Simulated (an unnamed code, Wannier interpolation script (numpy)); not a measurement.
**1T RuF2 monolayer: intrinsic spin Hall effect**

Wanted: a Wannier model of 1T RuF2 monolayer with spin–orbit coupling and its spin Hall conductivity.

Program: the unnamed code. Level of theory: PBE with U = 1 eV on Ru, plane waves, spinors with spin–orbit coupling; Wannier interpolation. Results are calculated unless marked as measured.

## 1. Set-up

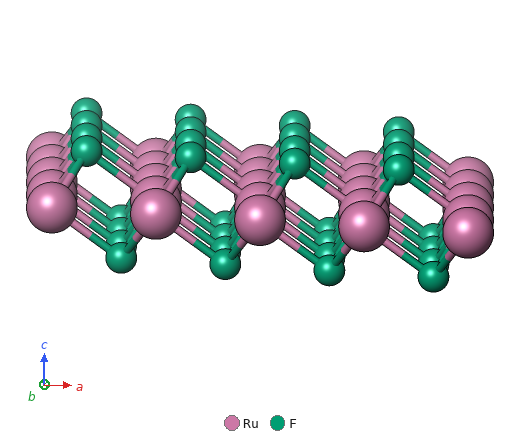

Start, viewed nearly edge on; ruthenium pink, fluorine teal. 4×4×1 cells are drawn. Some periodic images of atoms are drawn too.

The cell holds 3 atoms: 1 Ru and 2 F. Its edges and angles: a = 2.785 Å, b = 2.785 Å, c = 15.340 Å, α = 90.0°, β = 90.0°, γ = 120.0°. own sheet built from covalent radii, 13 A of vacuum; start for a relaxation. Vacuum lies along c.

 

## 2. Coarse relaxation

The built sheet is only a guess, so atoms and in-plane cell are relaxed first, cheaply: no spin–orbit coupling and a coarse mesh. The height of the cell is held.

Input file input.yaml:

```yaml
crystal:
  lattice:
    - [2.78516, 0.0, 0.0]
    - [-1.39258, 2.412019, 0.0]
    - [0.0, 0.0, 15.34]
  atoms:
    - { symbol: Ru, position: [0.0, 0.0, 0.5], spin: 2.0 }
    - { symbol: F, position: [0.33333333, 0.66666667, 0.57635769] }
    - { symbol: F, position: [0.66666667, 0.33333333, 0.42364231] }
magnetization:
  spin_polarized: true
kpoints:
  mp_grid: { grid: [7, 7, 1] }
scf:
  occupations: { method: fermi_dirac, width: 0.05 }
  max_iter: 100
hamiltonian:
  xc: pbe
  hubbard: { sites: [{ species: Ru, l: d, u_eff: 1.0 }] }
relax:
  adjacent_minimum: "off"
  f_tol: 0.05
  max_steps: 40
  cell: { fix: [c, alpha, beta] }
```

Run with:

```sh
dft run input.yaml --threads 4 --pin off --max-ram 10240MiB --backend cpu --events-out ev --progress --plain --runs-dir out
```

Numbers of over 12 decimals in the logs are rounded to 6 here.

What it wrote:

```text
Ru: projections on atomic orbitals take those of the free atom [Ar 3d10] 4s2 4p6 4d7 5s1, of charge +0.00 (hamiltonian.pseudopotentials.projection_atoms); the dataset's partial waves leave at most 8.1e-6 of an orbital's norm unspanned inside its sphere
[...]
F+E_penalty+E_count = -7491.97610840 eV   max|allowed force component| = 5.221e-4 eV/Å   (the final SCF, on the basis selected at the relaxed cell)
  cell:  # Å, volume = 140.6827 Å³
    - [3.254185, 0, 0]
    - [-1.627093, 2.818207, 0]
    - [0, 0, 15.34]
  atoms:
    - { symbol: Ru, position: [0, 0, 0.500000] }
    - { symbol: F, position: [0.333333, 0.666667, 0.565570] }
    - { symbol: F, position: [0.666667, 0.333333, 0.434430] }
[key lines of the parts left out:]
SCF converged after 8 iterations
Magnetization: -0.0000 μB (15.0000 up, 15.0000 down)
Free energy (F): -7491.976108 eV
Fermi energy:    -0.754492 eV
P = ⅓ Tr σ = 0.0222 GPa (0.222 kbar)
```

It took 12 s on 4 threads of Arm Neoverse V2, shared host; peak memory 0.43 GiB; 42 s of CPU time.

Step by step:

| step | energy less that of the first step (eV) | largest force component (eV/Å) | pressure (GPa) | volume (Å³) |
| --- | --- | --- | --- | --- |
| 1 | 0.0000 | 2.8241 | 16.10 | 103.05 |
| 2 | -0.8982 | 0.8037 | 5.74 | 113.56 |
| 3 | -1.1298 | 0.0411 | 0.69 | 123.85 |
| 4 | -1.1380 | 0.0518 | -0.42 | 127.13 |
| 5 | -1.1382 | 0.0244 | -0.34 | 127.14 |
| 6 | -1.1382 | 0.0007 | -0.28 | 127.20 |
| 7* | -1.3089 | 0.0079 | 1.63 | 127.20 |
| 8 | -1.3741 | 0.0022 | 0.76 | 134.15 |
| 9 | -1.3774 | 0.0236 | -0.03 | 140.67 |
| 10 | -1.3806 | 0.0005 | 0.04 | 139.75 |
| 11* | -1.4116 | 0.0026 | 0.14 | 139.75 |
| 12 | -1.4112 | 0.0006 | 0.02 | 140.68 |
| 13* | -1.4121 | 0.0005 | 0.02 | 140.68 |

Relaxation steps marked * repeat the geometry before them on a plane-wave basis chosen anew for their cell, so energy and pressure can jump there.

The run keeps the 12 symmetry operations that it works with, so distortions that break them were not tested.

| cell as run | before | after | change |
| --- | --- | --- | --- |
| a (Å) | 2.785 | 3.254 | +16.8 % |
| b (Å) | 2.785 | 3.254 | +16.8 % |

The atoms that moved most (Å, along periodic axes as changes of fractional coordinates times the final cell, across vacuum about the mean position):

| atom | dx | dy | dz | length |
| --- | --- | --- | --- | --- |
| F2 | 0.000 | 0.000 | -0.165 | 0.165 |
| F3 | 0.000 | 0.000 | 0.165 | 0.165 |

The relaxed structure:

```cif
data_structure
_symmetry_space_group_name_H-M 'P 1'
_symmetry_Int_Tables_number 1
_cell_length_a 3.2542
_cell_length_b 3.2542
_cell_length_c 15.3400
_cell_angle_alpha 90.000
_cell_angle_beta 90.000
_cell_angle_gamma 120.000
_cell_volume 140.68
loop_
_atom_site_label
_atom_site_type_symbol
_atom_site_fract_x
_atom_site_fract_y
_atom_site_fract_z
_atom_site_occupancy
Ru1 Ru 0.00000 0.00000 0.50000 1
F2 F 0.33333 0.66667 0.56557 1
F3 F 0.66667 0.33333 0.43443 1
```

## 3. Relaxation

A finer mesh and a tighter force limit carry the relaxation on; a new start also renews the basis for the changed cell.

input.yaml, the sections that differ from step 2:

```yaml
crystal:
  lattice:
    - [3.2541854683, 0.0, 0.0]
    - [-1.6270927341, 2.8182072842, 0.0]
    - [0.0, 0.0, 15.34]
  atoms:
    - { symbol: Ru, position: [0.0, 0.0, 0.5], spin: 2.0 }
    - { symbol: F, position: [0.3333333333, 0.6666666667, 0.5655704626] }
    - { symbol: F, position: [0.6666666667, 0.3333333333, 0.4344295374] }
kpoints:
  mp_grid: { grid: [8, 8, 1] }
relax:
  adjacent_minimum: "off"
  f_tol: 0.01
  max_steps: 60
  cell: { fix: [c, alpha, beta] }
# magnetization, scf, hamiltonian: as in step 2
```

What it wrote:

```text
[...]
Crystal: 3 atoms, lattice volume = 140.683 Å³
Basis set: ecut = 420 eV, 2799 PW (Γ), exchange–correlation on 48×48×216 points (8 copies of the dense FFT grid, shifted against one another)
Bands: 20, of which v1, the nominal top of the filled ones, is band 15 counted from 1 (14 counted from 0)
Symmetry: 12 space group operations
[...]
Occupation matrices written to <dir>
--- Relaxed structure (1 steps of the walk, 1 accepted, 1 SCFs on fresh bases) ---
[...]
cell:  # Å, volume = 140.6827 Å³
    - [3.254185, -2.8867614974718943e-11, 0.0]
    - [-1.627093, 2.818207, 0.0]
    - [0.0, 0.0, 15.34]
  atoms:
    - { symbol: Ru, position: [0.0, 0.0, 0.5] }
    - { symbol: F, position: [0.333333, 0.666667, 0.565570] }
    - { symbol: F, position: [0.666667, 0.333333, 0.434430] }
[key lines of the parts left out:]
SCF converged after 5 iterations
Magnetization: 0.0000 μB (15.0000 up, 15.0000 down)
Free energy (F): -7491.976274 eV
Fermi energy:    -0.754896 eV
P = ⅓ Tr σ = 0.0227 GPa (0.227 kbar)
```

It took 2.5 s on 4 threads; peak memory 0.43 GiB; 9 s of CPU time.

Little changed from the start: no atom moved by 0.005 Å and no cell edge by 0.1 %.

The relaxations use PAW potentials, the runs below norm-conserving ones.

## 4. Self-consistent run

Anomalous and spin Hall currents need spin–orbit coupling here, so the states are spinors from the start. The run fixes the density and the energy scale for the windows of the Wannier step. With the coupling on, the direction of the moments lowers the symmetry and decides which components may be finite. A path through the zone is solved too, as a test for the model.

Starting order: parallel moments, majority spin along (0.00, 0.00, 1.00).

Input file input.yaml:

```yaml
crystal:
  lattice:
    - [3.2541854683, 0.0, 0.0]
    - [-1.6270927341, 2.8182072842, 0.0]
    - [0.0, 0.0, 15.34]
  atoms:
    - { symbol: Ru, position: [0.0, 0.0, 0.5], spin: 2.0, spin_axis: [0.0, 0.0, 1.0] }
    - { symbol: F, position: [0.3333333333, 0.6666666667, 0.5655704626] }
    - { symbol: F, position: [0.6666666667, 0.3333333333, 0.4344295374] }
kpoints:
  mp_grid: { grid: [7, 7, 1] }
  band_path:
    path:
      - [0.0, 0.0, 0.0]
      - [0.5, 0.0, 0.0]
      - [0.3333333333, 0.3333333333, 0.0]
      - [0.0, 0.0, 0.0]
    npoints: 15
scf:
  occupations: { method: fermi_dirac, width: 0.05 }
  n_extra_bands: 8
  max_iter: 120
hamiltonian:
  xc: pbe
  pseudopotentials: { kind: nc_fr }
  hubbard: { sites: [{ species: Ru, l: d, u_eff: 1.0 }] }
magnetization:
  noncollinear: true
  spin_orbit: true
basis:
  ecutwfc: 910.0
output:
  write_bands: true
  eigenvalues: true
checkpoint:
  write: ck
```

What it wrote:

```text
Warning: basis.ecutwfc = 910 eV is below the records' recommended 1142.878222 eV, and the density's cutoff is lower with it unless basis.ecutrho_ratio is high enough to keep the records' density cutoff: compare with a run at a higher cutoff
[...]
Crystal: 3 atoms, lattice volume = 140.683 Å³
Basis set: ecut = 910 eV, 8691 PW (Γ)
Bands: 38, of which v1, the nominal top of the filled ones, is band 30 counted from 1 (29 counted from 0)
Symmetry: 6 space group operations + 6 with time reversal
[...]
k-points: 8 of 49 (time reversal used)
Projection manifold: j_resolved (fully-relativistic pseudo-atomic orbitals)
[...]
Starting moments: Σ|m| = 2 μB on 1 of 3 sites
[...]
SCF iter   1: F=—  HF=-4089.601660 eV  |F-HF|=—  |Δ(HF+E_count)|=         —  Δρ=7.05e-2  dr2=5.02e0  dr2_m=2.32e-1  ethr=3.10e-3  |M|=1.98e0 ∫|m|=2.00e0 μB  |m|>n=1.8e-1 m-floor=1.8e-1 τ_xc=0.0e0 mc-row=1.8e-1  β_m=0.30  ⟨swp⟩=13.8  Hψ=2077  notcnv=0
[...]
SCF iter  27: F=-4089.555110 eV  HF=-4089.555110 eV  |F-HF|=1.23e-11  |Δ(HF+E_count)|=  2.56e-10  Δρ=1.46e-7  dr2=1.87e-11  dr2_m=6.11e-12  ethr=2.23e-12  |M|=6.94e-6 ∫|m|=2.70e-5 μB  |m|>n=6.8e-3 m-floor=6.8e-3 τ_xc=5.4e-10 mc-row=6.8e-3  ⟨swp⟩=3.4  Hψ=850  notcnv=0
[...]
SCF 1 converged in 27 iterations: F = -4089.555110 eV  dr2 = 1.87e-11
NSCF: frozen V_eff on 46 k-points
SCF converged after 27 iterations
Magnetization: |M| = 0.0000 μB,  M = (-0.0000, +0.0000, +0.0000) μB
Absolute magnetization: 0.0000 μB (∫|m|)
  site 0: m = (-0.0000, +0.0000, +0.0000) μB, |m| = 0.0000 μB  (R = 0.88 Å)
  site 1: m = (-0.0000, -0.0000, +0.0000) μB, |m| = 0.0000 μB  (R = 0.88 Å)
  site 2: m = (+0.0000, +0.0000, +0.0000) μB, |m| = 0.0000 μB  (R = 0.88 Å)
Free energy (F): -4089.555110 eV
[...]
Internal energy: -4089.555110 eV  (E = F + TS)
E sigma→0 (E₀):  -4089.555110 eV
Entropy (-TS):   -0.000000 eV (-0.000 meV/atom)
Fermi energy:    -0.729737 eV
[...]
--- Hubbard shell moments (per corrected site; Tr N, ν in electrons; μ in μ_B) ---
  shell 0: Tr N=6.7659  μ_S=(-0.0000, -0.0000, +0.0000)  μ_L=(+0.0000, -0.0000, +0.0000)  μ=(+0.0000, -0.0000, +0.0000)  ν=0.1832 along (-0.000, +0.000, +1.000)
--- Band table (eV; the first three rows and the last of 8) ---
  k-point 0: bands = [... 26 lower, -2.4526, -2.4526, -1.4184, -1.4184, 0.7545, 0.7545, 0.8235, 0.8235, ... 4 higher]
  k-point 1: bands = [... 26 lower, -2.2829, -2.2829, -1.4826, -1.4826, 0.4721, 0.4721, 0.7817, 0.7817, ... 4 higher]
  k-point 2: bands = [... 26 lower, -1.9680, -1.9680, -1.6494, -1.6494, 0.0939, 0.0939, 0.7877, 0.7877, ... 4 higher]
  k-point 7: bands = [... 26 lower, -2.0139, -2.0139, -1.7803, -1.7803, 0.2535, 0.2535, 0.4525, 0.4525, ... 4 higher]
Occupation matrices written to <dir>
```

Wall time 49 s (4 threads); peak memory 1.9 GiB; 3.2 min of CPU time.

Reading the cycles: dr2 is the Hartree energy of the density residual (eV), the measure of convergence; HF is the Harris–Foulkes estimate of the energy, which meets the free energy F at convergence.

Read from the output:

| Property | Result |
| --- | --- |
| Fermi energy | -0.7297 eV |
| gap, the smaller of mesh and path | 1.439 eV |
| magnetization | 0 μB |

The spin moment about the atom, smooth weight 0.5 Å wide vanishes on all atoms.

The moments are lost.

The cutoff lies under the one recommended for these potentials, to save time; total energies need not be converged at it.

## 5. Topological invariants

The run restarts from the converged density, follows the filled states over planes of the zone, and reads parities where the symmetry of the state allows it.

input.yaml, the sections that differ from step 4:

```yaml
kpoints:
  mp_grid: { grid: [7, 7, 1] }
checkpoint:
  read: ck
output:
  topological_invariants: true
# crystal, scf, hamiltonian, magnetization, basis: as in step 4
```

What it wrote:

```text
[...]
Crystal: 3 atoms, lattice volume = 140.683 Å³
Basis set: ecut = 910 eV, 8691 PW (Γ)
Bands: 38, of which v1, the nominal top of the filled ones, is band 30 counted from 1 (29 counted from 0)
Symmetry: 6 space group operations + 6 with time reversal
[...]
k-points: 8 of 49 (time reversal used)
[...]
the run has no time-reversal symmetry; each plane has a Chern number C
  bands 30 and 31 are separated throughout the plane, as estimated from the states at the SCF's k-points
  smallest direct gap kept (no minimum is searched for): 1.7050 eV, known to 1.5e-3 eV, at k = (0.5000, 0.5000, 0.0000) in reciprocal vectors
  plane       C
  k3 = 0      0
[key lines of the parts left out:]
Converged-ψ floor refinement (derivative, response, wavefunction or occupation consumer): ⟨swp⟩=9.4  Hψ=1153  notcnv=0
SCF converged after 2 iterations
Magnetization: |M| = 0.0000 μB,  M = (-0.0000, +0.0000, +0.0000) μB
Free energy (F): -4089.555110 eV
Fermi energy:    -0.729749 eV
```

It took 24 s on 4 threads; peak memory 1.4 GiB.

Planes of the zone:

| normal | place | result |
| --- | --- | --- |
| b3 | centre | Chern number 0 |

All planes carry Chern number 0, so the filled bands give no quantised Hall current.

## 6. The Wannier set

Hall sums need up to millions of k-points, far too many to solve directly. Wannier functions carry the Hamiltonian from a coarse mesh to any point. States in the frozen window are kept exactly on the mesh, and the wide outer window gives the s and p orbitals states to project on.

Trial orbitals: Ru 5s, Ru 4d, F 2s and F 2p (28 spinor functions). The windows are counted from -0.70 eV, midway between the highest filled and the lowest empty state of the run before: outer to 13.6 eV above it, frozen to 1.7 eV.

Changes to input.yaml since step 5:

```diff
@@ -26,3 +26,20 @@
   read: ck
+  post_process_only: true
 output:
-  topological_invariants: true
+  wannier:
+    kmesh: [5, 5, 1]
+    projections:
+      - { species: Ru, l: s, shell: 5 }
+      - { species: Ru, l: d, shell: 4 }
+      - { species: F, l: s, shell: 2 }
+      - { species: F, l: p, shell: 2 }
+    seedname: w
+    disentanglement:
+      window: [-26.44, 12.93]
+      frozen_window: [-26.44, 0.96]
+      conv_tol: 1.0e-07
+      mix: 0.5
+    minimise: true
+    conv_tol: 1.0e-05
+    max_iter: 1500
+    write_tb: true
```

What it wrote:

```text
[...]
davidson cushion auto → off  (block headroom 8 ≥ Hubbard manifold empty extent 3; pin scf.eigensolver.cushion to override)
Crystal: 3 atoms, lattice volume = 140.683 Å³
Basis set: ecut = 910 eV, 8691 PW (Γ)
Bands: 38, of which v1, the nominal top of the filled ones, is band 30 counted from 1 (29 counted from 0)
Symmetry: 6 space group operations + 6 with time reversal
[...]
k-points: 8 of 49 (time reversal used)
Projection manifold: j_resolved (fully-relativistic pseudo-atomic orbitals)
[...]
SCF 1: post-processed at a frozen density
[...]
WARN: eigensolver did not converge in 6 slots of this pass, the one above among them; of largest residual over every band (k=2): 2 band(s) unlocked (lowest unlocked band 36, counted from 0; max residual 3.64e-3 eV among the unlocked bands, 3.64e-3 eV over every band); of lowest unlocked band (k=5): band 34
the Wannier pass solved 6 of the 25 points of its mesh, and has the states at the others by symmetry: states obtained by the crystal's operations at points that were solved too leave a residual of 4.53e-13 eV (read by the count's bands and the next), within 1.11e-5 eV
[...]
post-processed at a frozen density (a non-self-consistent diagonalisation pass)
Frozen density: held to its close (this run's Kohn–Sham map moves it by 0.992 times the closing residual that it is held to, a close tighter than 2.5e-8 e/Å³ being held as that figure; up to 4 times is held)
Magnetization: |M| = 0.0000 μB,  M = (-0.0000, +0.0000, +0.0000) μB
Absolute magnetization: 0.0000 μB (∫|m|)
  site 0: m = (-0.0000, +0.0000, +0.0000) μB, |m| = 0.0000 μB  (R = 0.88 Å)
  site 1: m = (-0.0000, +0.0000, +0.0000) μB, |m| = 0.0000 μB  (R = 0.88 Å)
  site 2: m = (+0.0000, -0.0000, +0.0000) μB, |m| = 0.0000 μB  (R = 0.88 Å)
Free energy (F): -4089.555110 eV
[...]
Internal energy: -4089.555110 eV  (E = F + TS)
E sigma→0 (E₀):  -4089.555110 eV
Entropy (-TS):   -0.000000 eV (-0.000 meV/atom)
Fermi energy:    -0.729737 eV
[...]
--- Hubbard shell moments (per corrected site; Tr N, ν in electrons; μ in μ_B) ---
  shell 0: Tr N=6.7659  μ_S=(-0.0000, -0.0000, +0.0000)  μ_L=(+0.0000, +0.0000, +0.0000)  μ=(+0.0000, +0.0000, +0.0000)  ν=0.1832 along (-0.000, +0.000, +1.000)
--- Band table (eV; the first three rows and the last of 8) ---
  k-point 0: bands = [... 26 lower, -2.4526, -2.4526, -1.4184, -1.4184, 0.7545, 0.7545, 0.8235, 0.8235, ... 4 higher]
  k-point 1: bands = [... 26 lower, -2.2829, -2.2829, -1.4826, -1.4826, 0.4721, 0.4721, 0.7817, 0.7817, ... 4 higher]
  k-point 2: bands = [... 26 lower, -1.9680, -1.9680, -1.6494, -1.6494, 0.0939, 0.0939, 0.7877, 0.7877, ... 4 higher]
  k-point 7: bands = [... 26 lower, -2.0139, -2.0139, -1.7803, -1.7803, 0.2535, 0.2535, 0.4525, 0.4525, ... 4 higher]
Wannier search: line search 1 of at most 1500: gauge-dependent spread (as the search counts it) 2.9633268 Å², largest recent change 1.1e0 Å² and fall left 2.7e-3 Å² against conv_tol 1.0e-5 Å², 0 stops escaped
WARN: <dir> 440 periodic images of 392 elements of H(R) lie 4.88e-4 to 1.95e-3 Å beyond their element's nearest image, near the 9.77e-4 Å window within which an element is shared among its images; whether they share it moves the interpolated H(k) by 2.7e-2 eV (Frobenius norm, root mean square over the Brillouin zone); at the model's own mesh points H(k) does not change
```

Wall time 27 s (4 threads); peak memory 1.3 GiB; 1.7 min of CPU time.

This step gave:

```yaml
gauge_invariant_spread: 17.81 Å²
total_spread: 19.56 Å²
line_searches_of_the_spread: 72
subspace_iterations: 45
```

The run warns that some states missed the solver's threshold; the test on the path below shows whether that reached the model.

(Continued in part 2 of 2.)

[Logs and program files are shortened in this print: banners, set-up blocks, solver, clock and traceback lines can be left out without a mark of their own.]

[Logs are printed without paths, hosts, clocks, repeated set-up lines and the standing remarks that a program may print on its own settings, such as how far it seeks lower states.]

[Hosts, paths, dates, database ids (printed as entryN), source tags and the programs' standing remarks are cut or masked in the printed files.]

[Where a cell is said to come from a database of computed structures, the database is the Materials Project.]

[Lattice constants of own cells that a recipe calls measured were typed without a cited source.]
